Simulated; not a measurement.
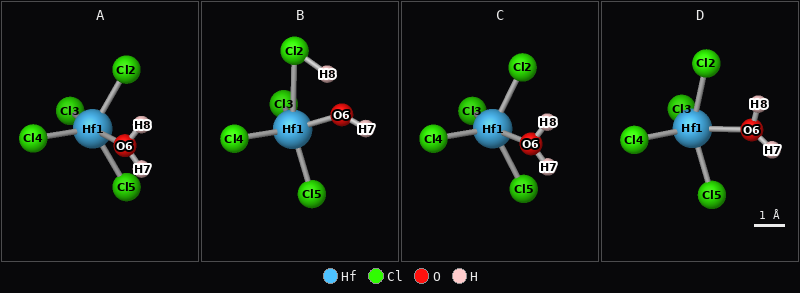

4 geometries from a converged minimum-energy path of HfH2OCl4, shuffled. Style: ball-and-stick. Shown from a free direction.

All numbers below come from RKS PBE-D4/def2-SVP. Run with 9 movable images; climbing image; force threshold 0.03 eV/Å; iteration limit 60; starting path through a guess of the saddle point.

Which frame is the top of the path?

Answer. B. In order along the path, whose images run from 0 to 10: A (image 0, 0.0 kJ/mol), C (image 1, +1.2 kJ/mol), D (image 6, +13.5 kJ/mol), B (image 9, +75.2 kJ/mol). A hydrogen atom shifts from one atom to another. Breaking: O6–H8 (0.98 → 1.50 at the top → 1.70 Å). Forming: Cl2–H8 (2.68 → 1.40 at the top → 1.35 Å).

Time and hardware: of two timed runs behind this, the shorter took 22 s of wall time and the longer 1.8 min, on 4 threads of AMD EPYC 9R45 (Zen 5). The hosts were shared, so the times are rough. The program was a development build.
